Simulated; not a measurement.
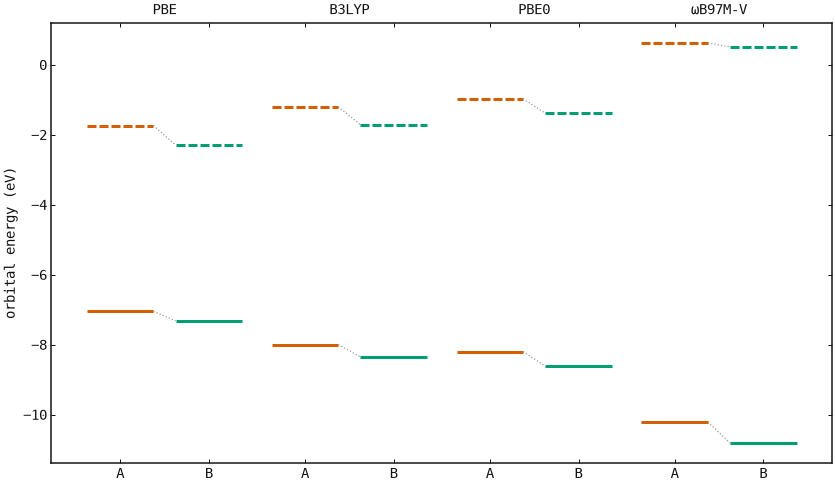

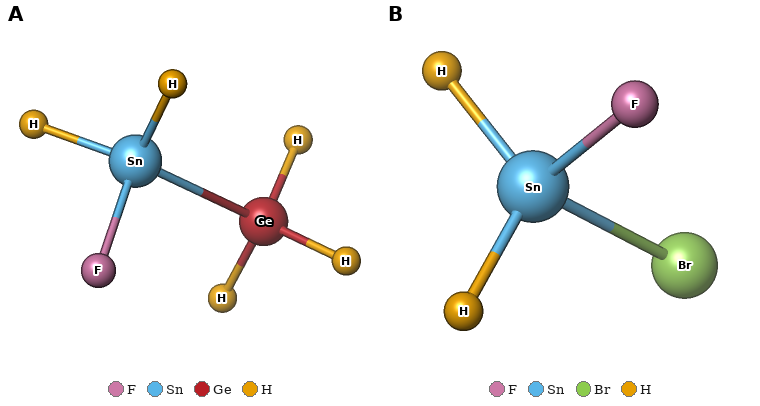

One change: A, SnGeH₅F (SMILES [F][SnH2][GeH3]), becomes B, SnH₂BrF (SMILES [F][SnH2][Br]). GeH₃ on Sn is replaced by Br. HOMO (solid) and LUMO (dashed) computed in def2-TZVPP at PBE0-D4/def2-TZVP geometries, both minima by their frequencies, gas phase. Empty levels above zero depend strongly on the basis.

> What does the change do to HOMO and LUMO?

PBE: the HOMO falls by 0.27 eV, the LUMO falls by 0.56 eV, and the separation goes from 5.31 to 5.02 eV. B3LYP: the HOMO falls by 0.35 eV, the LUMO falls by 0.51 eV, and the separation goes from 6.80 to 6.64 eV. PBE0: the HOMO falls by 0.41 eV, the LUMO falls by 0.41 eV, and the separation goes from 7.22 to 7.23 eV. ωB97M-V: the HOMO falls by 0.61 eV, the LUMO falls by 0.12 eV, and the separation goes from 10.83 to 11.32 eV.

> Do the functionals agree on the effect?

They agree on the direction for both levels; the HOMO shift lies between −0.61 and −0.27 eV and the LUMO shift between −0.56 and −0.12 eV, while the separations themselves differ by up to 6.3 eV between functionals.

Caveats: core potentials past krypton; spin-orbit coupling is left out, and with Sn it can shift these values.
